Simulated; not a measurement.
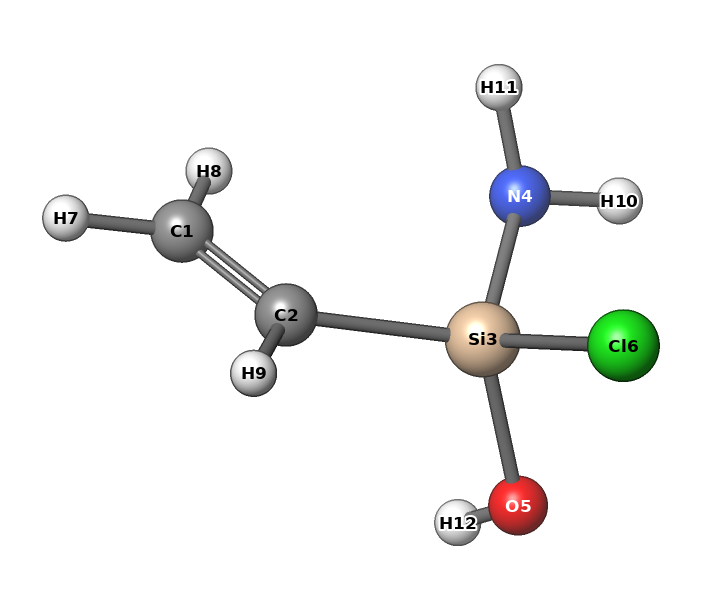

The atoms are numbered. Computed geometry: PBE-D4/def2-SVP optimisation. No frequency run is at hand to confirm it as a minimum.

Q: Describe the coordination of atom 1.

A: C1 has 3 neighbours (C2 at 1.35, H7 at 1.10, H8 at 1.10 Å); the arrangement is trigonal planar.

Q: Describe the coordination of atom 3.

A: Si3 has 4 neighbours (C2 at 1.87, N4 at 1.73, O5 at 1.68, Cl6 at 2.09 Å); the arrangement is tetrahedral.

Q: What is the geometry at O5?

A: O5 has 2 neighbours (Si3 at 1.68, H12 at 0.97 Å); the arrangement is bent.

Q: Describe the coordination of atom 2.

A: C2 has 3 neighbours (C1 at 1.35, Si3 at 1.87, H9 at 1.11 Å); the arrangement is trigonal planar.

Q: What is the dihedral angle C1–C2–Si3–O5?

A: 103° in size, that is anticlinal.

Run time: the calculation behind this (12 atoms in its input) took 29 s on 2 threads of AMD EPYC 7R13. The host was shared, and the program was a development build.
